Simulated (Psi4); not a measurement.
## Single-point calculation of AlNH₂F₂

The run: single-point calculation of AlNH₂F₂, SMILES [NH2][Al]([F])[F]. Method and program: B3LYP/def2-TZVPP, RKS, dispersion D4 (Psi4 1.11).

The geometry was optimised with PBE0/def2-TZVP.

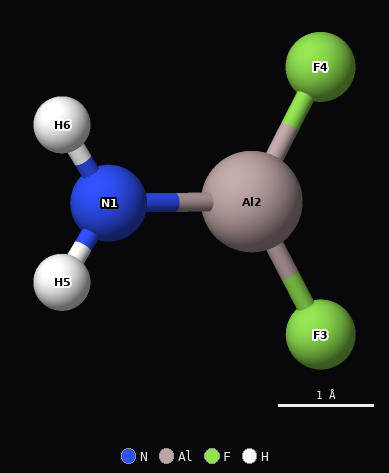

Figure 1. The structure (ball-and-stick view, seen at a tilt; atoms are numbered from 1 in the order of the input). Sticks mark near contacts. Bond lengths as drawn: Al–F 1.64 Å, Al–N 1.75 Å and H–N 1.01 Å.

Input (alf2h2n.inp)
```
memory 3300 mb

molecule system {
  N
  Al 1 R2
  F 2 R3 1 A3
  F 2 R4 3 A4 1 D4
  H 1 R5 2 A5 3 D5
  H 1 R6 5 A6 2 D6

  R2 = 1.745466
  R3 = 1.639945
  A3 = 120.83334
  R4 = 1.640074
  A4 = 118.42575
  D4 = 179.93855
  R5 = 1.005957
  A5 = 124.58201
  D5 = -0.01152
  R6 = 1.006014
  A6 = 111.01249
  D6 = 179.94582
  symmetry c1
}

set {
  basis def2-TZVPP
  scf_type df
  dft_radial_points 99
  dft_spherical_points 590
}

e, wfn = energy("b3lyp-d4", return_wfn=True)
print_variables()
```

Run on 2 threads of Intel Xeon @ 2.50GHz (Skylake/Cascade Lake), 189 GiB of memory available, shared host.

Launched with:
```bash
psi4 -i alf2h2n.inp -o alf2h2n.out -n 2
```

Output
```
Psi4 1.11 release

   => Loading Basis Set <=

    Name: DEF2-TZVPP
    Role: ORBITAL
    Keyword: BASIS

   => B3LYP-D4(BJ,EEQ)ATM: Empirical Dispersion <=

        a1 =       0.408680
        a2 =       4.538071
       alp =      16.000000
        s6 =       1.000000
        s8 =       2.029294
        s9 =       1.000000
        ga =       3.000000
        gc =       2.000000
        wf =       6.000000

         ---------------------------------------------------------
                                   SCF
                              RKS Reference
                        2 Threads,   3147 MiB Core
         ---------------------------------------------------------

  ==> Geometry <==

    Molecular point group: c1
    Full point group: C1

    Geometry (in Angstrom), charge = 0, multiplicity = 1:

       Center              X                  Y                   Z               Mass
    ------------   -----------------  -----------------  -----------------  -----------------
         N            0.000351793833    -0.000365949820    -1.779880768429    14.003074004430
         AL           0.000351793833    -0.000365949820    -0.034414768429    26.981538530000
         F            0.000351793833    -1.408524071295     0.806126906892    18.998403162730
         F           -0.001195120370     1.409256755870     0.803919389371    18.998403162730
         H            0.000518317164    -0.828585040507    -2.350847138666     1.007825032230
         H            0.001072954717     0.829655141575    -2.348324816653     1.007825032230

  Running in c1 symmetry.

  Rotational constants: A =      0.21948  B =      0.21034  C =      0.10741 [cm^-1]
  Rotational constants: A =   6579.78502  B =   6305.75562  C =   3219.92850 [MHz]
  Nuclear repulsion =  159.664059565900715

  Charge       = 0
  Multiplicity = 1
  Electrons    = 40
  Nalpha       = 20
  Nbeta        = 20

  ==> Algorithm <==

  SCF Algorithm Type is DF.
  DIIS enabled.
  MOM disabled.
  Fractional occupation disabled.
  Guess Type is SAD.
  Energy threshold   = 1.00e-06
  Density threshold  = 1.00e-06
  Integral threshold = 1.00e-12

  ==> Primary Basis <==

  Basis Set: DEF2-TZVPP
    Blend: DEF2-TZVPP
    Number of shells: 59
    Number of basis functions: 163
    Number of Cartesian functions: 186
    Spherical Harmonics?: true
    Max angular momentum: 3

  ==> DFT Potential <==

   => LibXC <=

    Version 7.1.2

   => Composite Functional: B3LYP-D4BJEEQATM <=

    B3LYP-d4bjeeqatm Hyb-GGA Exchange-Correlation Functional

    Deriv               =              1
    GGA                 =           TRUE
    Meta                =          FALSE

    Exchange Hybrid     =           TRUE
    MP2 Hybrid          =          FALSE

   => Exchange Functionals <=

    0.0800   Slater exchange
    0.7200         Becke 88

   => Exact (HF) Exchange <=

    0.2000               HF

   => Correlation Functionals <=

    0.1900   Vosko, Wilk & Nusair (VWN5_RPA)
    0.8100   Lee, Yang & Parr

   => LibXC Density Thresholds  <==

    XC_HYB_GGA_XC_B3LYP:  1.00E-15

   => Molecular Quadrature <=

    Radial Scheme          =       TREUTLER
    Pruning Scheme         =           NONE
    Nuclear Scheme         =       TREUTLER

    Blocking Scheme        =         OCTREE
    BS radius alpha        =              1
    Pruning alpha          =              1
    Radial Points          =             99
    Spherical Points       =            590
    Total Points           =         336207
    Total Blocks           =           2475
    Max Points             =            256
    Max Functions          =            159
    Weights Tolerance      =       1.00E-15

   => Loading Basis Set <=

    Name: (DEF2-TZVPP AUX)
    Role: JKFIT
    Keyword: DF_BASIS_SCF

  ==> Integral Setup <==

  DFHelper Memory: AOs need 0.081 GiB; user supplied 1.230 GiB.
  SCF_SUBTYPE=INCORE selected. In-core MEM_DF algorithm will be used.
  Using in-core AOs.

  ==> MemDFJK: Density-Fitted J/K Matrices <==

    J tasked:                   Yes
    K tasked:                   Yes
    wK tasked:                   No
    Memory [MiB]:              1260
    Algorithm:                 Core
    Schwarz Cutoff:           1E-12
    Mask sparsity (%):       5.6607
    Fitting Condition:        1E-10

   => Auxiliary Basis Set <=

  Basis Set: (DEF2-TZVPP AUX)
    Blend: DEF2-UNIVERSAL-JKFIT
    Number of shells: 125
    Number of basis functions: 395
    Number of Cartesian functions: 474
    Spherical Harmonics?: true
    Max angular momentum: 4

  Cached 100.0% of DFT collocation blocks in 1.075 [GiB].

  Minimum eigenvalue in the overlap matrix is 1.0361517957E-03.
  Reciprocal condition number of the overlap matrix is 1.5927129141E-04.
    Using symmetric orthogonalization.

  ==> Pre-Iterations <==

  SCF Guess: Superposition of Atomic Densities via on-the-fly atomic UHF (no occupation information).

   -------------------------
    Irrep   Nso     Nmo
   -------------------------
     A        163     163
   -------------------------
    Total     163     163
   -------------------------

  ==> Iterations <==

                           Total Energy        Delta E     RMS |[F,P]|

   @DF-RKS iter SAD:  -497.51067808089130   -4.97511e+02   0.00000e+00
   @DF-RKS iter   1:  -497.95077881563395   -4.40101e-01   7.08764e-03 ADIIS/DIIS
   @DF-RKS iter   2:  -497.07637823303759    8.74401e-01   1.07537e-02 ADIIS/DIIS
   @DF-RKS iter   3:  -498.42224803879895   -1.34587e+00   7.00868e-04 ADIIS/DIIS
   @DF-RKS iter   4:  -498.42644381687927   -4.19578e-03   4.27945e-04 ADIIS/DIIS
   @DF-RKS iter   5:  -498.42771804194911   -1.27423e-03   1.67967e-04 ADIIS/DIIS
   @DF-RKS iter   6:  -498.42796143740043   -2.43395e-04   1.98690e-05 DIIS
   @DF-RKS iter   7:  -498.42796529594841   -3.85855e-06   1.69060e-06 DIIS
   @DF-RKS iter   8:  -498.42796531998607   -2.40377e-08   3.19613e-07 DIIS
  Energy and wave function converged.

  ==> Post-Iterations <==

   Electrons on quadrature grid:
      Ntotal   =   40.0000011012 ; deviation = 1.101e-06

    Orbital Energies [Eh]
    ---------------------

    Doubly Occupied:

       1A    -56.042555     2A    -24.652011     3A    -24.651955
       4A    -14.305338     5A     -4.152118     6A     -2.709012
       7A     -2.704280     8A     -2.702194     9A     -1.157216
      10A     -1.149121    11A     -0.847104    12A     -0.500464
      13A     -0.491301    14A     -0.447652    15A     -0.439048
      16A     -0.425927    17A     -0.412610    18A     -0.408477
      19A     -0.403752    20A     -0.286311

    Virtual:

      21A     -0.037539    22A      0.012475    23A      0.039207
      24A      0.062566    25A      0.088552    26A      0.111217
      27A      0.174920    28A      0.202655    29A      0.210644
      30A      0.224904    31A      0.236009    32A      0.236962
      33A      0.287043    34A      0.357775    35A      0.389556
      36A      0.391748    37A      0.412474    38A      0.453434
      39A      0.463258    40A      0.522374    41A      0.582974
      42A      0.597110    43A      0.599586    44A      0.601359
      45A      0.642862    46A      0.657577    47A      0.692543
      48A      0.734805    49A      0.747605    50A      0.753660
      51A      0.763028    52A      0.800773    53A      0.826046
      54A      0.854028    55A      0.866150    56A      0.899320
      57A      0.931759    58A      0.936296    59A      0.964657
      60A      1.020063    61A      1.048171    62A      1.080249
      63A      1.103627    64A      1.146870    65A      1.152340
      66A      1.297008    67A      1.322720    68A      1.464437
      69A      1.514961    70A      1.536565    71A      1.626932
      72A      1.727902    73A      1.846096    74A      2.009597
      75A      2.022409    76A      2.054739    77A      2.080767
      78A      2.111910    79A      2.137768    80A      2.220541
      81A      2.258537    82A      2.354782    83A      2.371736
      84A      2.382350    85A      2.408959    86A      2.536302
      87A      2.576249    88A      2.648612    89A      2.714405
      90A      2.938828    91A      2.972014    92A      3.013446
      93A      3.112182    94A      3.147626    95A      3.186952
      96A      3.192121    97A      3.271417    98A      3.297615
      99A      3.301238   100A      3.304746   101A      3.322830
     102A      3.377749   103A      3.478206   104A      3.484927
     105A      3.515442   106A      3.652973   107A      3.667150
     108A      3.768631   109A      3.816789   110A      3.832303
     111A      3.868894   112A      3.895447   113A      3.916345
     114A      3.947570   115A      4.098581   116A      4.184067
     117A      4.268484   118A      4.312825   119A      4.460565
     120A      4.480944   121A      4.528467   122A      4.685525
     123A      4.771674   124A      4.923946   125A      5.402820
     126A      5.485204   127A      5.558024   128A      5.677657
     129A      5.696331   130A      6.079717   131A      6.434135
     132A      6.491316   133A      6.863708   134A      6.866202
     135A      6.867114   136A      6.871374   137A      6.875599
     138A      6.881959   139A      6.882101   140A      6.882817
     141A      6.889357   142A      6.891184   143A      6.902394
     144A      6.905994   145A      6.906264   146A      6.954013
     147A      8.169418   148A      8.284985   149A      8.327778
     150A      8.355319   151A      8.486807   152A      8.524062
     153A      8.566772   154A      8.574185   155A      8.654432
     156A      8.790209   157A      8.824174   158A      9.139447
     159A      9.774078   160A      9.816412   161A     32.479724
     162A     56.802273   163A     56.857482

    Final Occupation by Irrep:
              A
    DOCC [    20 ]
    NA   [    20 ]
    NB   [    20 ]

  @DF-RKS Final Energy:  -498.42796531998607

   => Energetics <=

    Nuclear Repulsion Energy =            159.6640595659007147
    One-Electron Energy =               -1010.9568308411830913
    Two-Electron Energy =                 391.2060952749787930
    DFT Exchange-Correlation Energy =     -38.3361642883730980
    Empirical Dispersion Energy =          -0.0051250313094307
    VV10 Nonlocal Energy =                  0.0000000000000000
    Total Energy =                       -498.4279653199860718

Computation Completed

Properties will be evaluated at   0.000000,   0.000000,   0.000000 [a0]

Properties computed using the SCF density matrix

 Multipole Moments:

 ------------------------------------------------------------------------------------
     Multipole            Electronic (a.u.)      Nuclear  (a.u.)        Total (a.u.)
 ------------------------------------------------------------------------------------

 L = 1.  Multiply by 2.5417464519 to convert [e a0] to [Debye]
 Dipole X            :         -0.0001380            0.0019600            0.0018221
 Dipole Y            :         -0.0014021            0.0006525           -0.0007496
 Dipole Z            :          4.8785787           -5.8870877           -1.0085090
 Magnitude           :                                                    1.0085109

 ------------------------------------------------------------------------------------

	total time  =         80 seconds =       1.33 minutes

  Variable Map:
  ----------------------------------------------------------------------------
  "B3LYP-D4(BJ,EEQ)ATM DISPERSION CORRECTION ENERGY" =>      -0.005125031309
  "CURRENT ENERGY"                                   =>    -498.427965319986
  "CURRENT REFERENCE ENERGY"                         =>    -498.427965319986
  "DD SOLVATION ENERGY"                              =>       0.000000000000
  "DFT FUNCTIONAL TOTAL ENERGY"                      =>    -498.422840288677
  "DFT TOTAL ENERGY"                                 =>    -498.427965319986
  "DFT VV10 ENERGY"                                  =>       0.000000000000
  "DFT XC ENERGY"                                    =>     -38.336164288373
  "DISPERSION CORRECTION ENERGY"                     =>      -0.005125031309
  "GRID ELECTRONS ALPHA"                             =>      20.000000550600
  "GRID ELECTRONS BETA"                              =>      20.000000550600
  "GRID ELECTRONS TOTAL"                             =>      40.000001101200
  "NUCLEAR REPULSION ENERGY"                         =>     159.664059565901
  "ONE-ELECTRON ENERGY"                              =>   -1010.956830841183
  "PCM POLARIZATION ENERGY"                          =>       0.000000000000
  "PE ENERGY"                                        =>       0.000000000000
  "SCF ITERATION ENERGY"                             =>    -498.427965319986
  "SCF ITERATIONS"                                   =>       8.000000000000
  "SCF TOTAL ENERGY"                                 =>    -498.427965319986
  "TWO-ELECTRON ENERGY"                              =>     391.206095274979
  "XC GRID RADIAL POINTS"                            =>      99.000000000000
  "XC GRID SPHERICAL POINTS"                         =>     590.000000000000
  "XC GRID TOTAL POINTS"                             =>  336207.000000000000

  Array Variable Map:
  ----------------------------------------------------------------------------
  "CURRENT DIPOLE"                                   =>       0.001822071322 ... -1.008508988862 1 by 3
  "SCF DIPOLE"                                       =>       0.001822071322 ... -1.008508988862 1 by 3
  "SCF TOTAL ENERGIES"                               =>    -497.510678080891 ... -498.427965319986 1 by 9

    Psi4 run time: 0:01:20.93
```

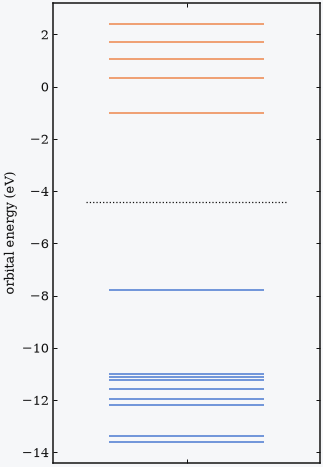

Figure 2. Orbital energies near the frontier; the dotted line parts filled from empty levels, and levels within 0.02 eV of each other stand side by side. Highest filled −7.79 eV, lowest empty −1.02 eV, 6.77 eV apart.

Results in brief

- outcome: converged
- total energy: −498.427965 hartree
- dispersion energy: −0.005125 hartree
- basis functions: 163
- HOMO: −7.79 eV
- LUMO: −1.02 eV
- dipole moment: 2.56 D
- wall time: 87 s (CPU time 98 s)
- peak memory: 1.4 GiB
